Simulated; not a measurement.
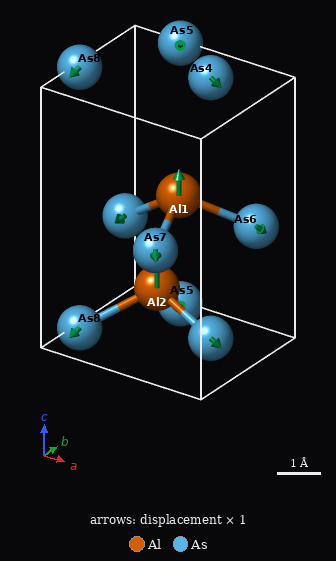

A relaxation of solid AlAs3 (a generated structure, set up in P6_3) (coarse preliminary run). The starting structure is drawn; green arrows show the displacements (the part carried along by the change of the cell is left out), at their true length.

A ball-and-stick model of the cell of the calculation, seen slightly off an axis.

Method: DFT PBE, scalar-relativistic, plane waves, PAW.

The input:
```yaml
crystal:
  lattice:
    - [5.98708877, 0.0, 0.0]
    - [-2.99354438, 5.18497097, 0.0]
    - [0.0, 0.0, 6.28715686]
  atoms:
    - { symbol: Al, position: [0.66666667, 0.33333333, 0.63847452] }
    - { symbol: Al, position: [0.33333333, 0.66666667, 0.13847452] }
    - { symbol: As, position: [0.34557891, 0.3070069, 0.50250918] }
    - { symbol: As, position: [0.65442109, 0.6929931, 0.00250918] }
    - { symbol: As, position: [0.3070069, 0.96142799, 0.00250918] }
    - { symbol: As, position: [0.96142799, 0.65442109, 0.50250918] }
    - { symbol: As, position: [0.6929931, 0.03857201, 0.50250918] }
    - { symbol: As, position: [0.03857201, 0.34557891, 0.00250918] }
basis:
  ecutwfc: 420
kpoints:
  mp_grid: { grid: [3, 3, 4] }
hamiltonian:
  xc: pbe
scf:
  occupations: { method: gaussian, width: 0.1 }
  lower_state_search: "off"
output:
  forces: true
  stress: true
  eigenvalues: true
relax:
  adjacent_minimum: "off"
  f_tol: 0.04
  max_steps: 70
  cell: { stress_tol: 0.4 }
```

Command:
```bash
dft run input.yaml --threads 1 --pin off --max-ram 2560MiB --backend cpu --events-out ev --progress --plain --runs-dir out
```

### What did the optimiser do to the structure, and how much energy did it gain?

Over 10 accepted moves (13 points after the start) the energy falls by 1472 meV per atom. Largest force component: 9.1 eV/Å at the start, 0.0068 eV/Å at the end. The pressure goes from 16.56 to 0.13 GPa. The line search rejected the trial step at point 8 of the run, counted from 0. At 2 points the geometry stayed and the basis and grid were re-selected for the new cell (energy shift of 3.9 meV per atom at most each time). The largest moves relative to the cell, 0.64 Å, are those of Al1 and Al2. Al1 goes along +c. By element the largest moves are Al 0.64 Å, As 0.36 Å. Cell: a = b 5.987 → 5.156 Å (−13.9 %), c 6.287 → 7.510 Å (+19.5 %). Volume −11.4 %. Near-neighbour distances that change, for instance: As3–As6 3.401 → 2.512 Å, Al1–As3 2.037 → 2.648 Å, As3–As6 (another image) 3.795 → 3.234 Å, Al1–As4 3.168 → 2.648 Å. Bond angles that change, for instance: As3–Al1–As6 103.6° → 75.3°. The space group (tolerance 0.01 Å) goes from P6_3 (No. 173) to P6_322 (No. 182).

Run time: the PBE cell relaxation behind this (8 atoms in its input) took 2.2 min of wall time on one thread of Arm Neoverse V1, with a peak memory of 0.47 GiB. The host was shared, and the program was a development build.
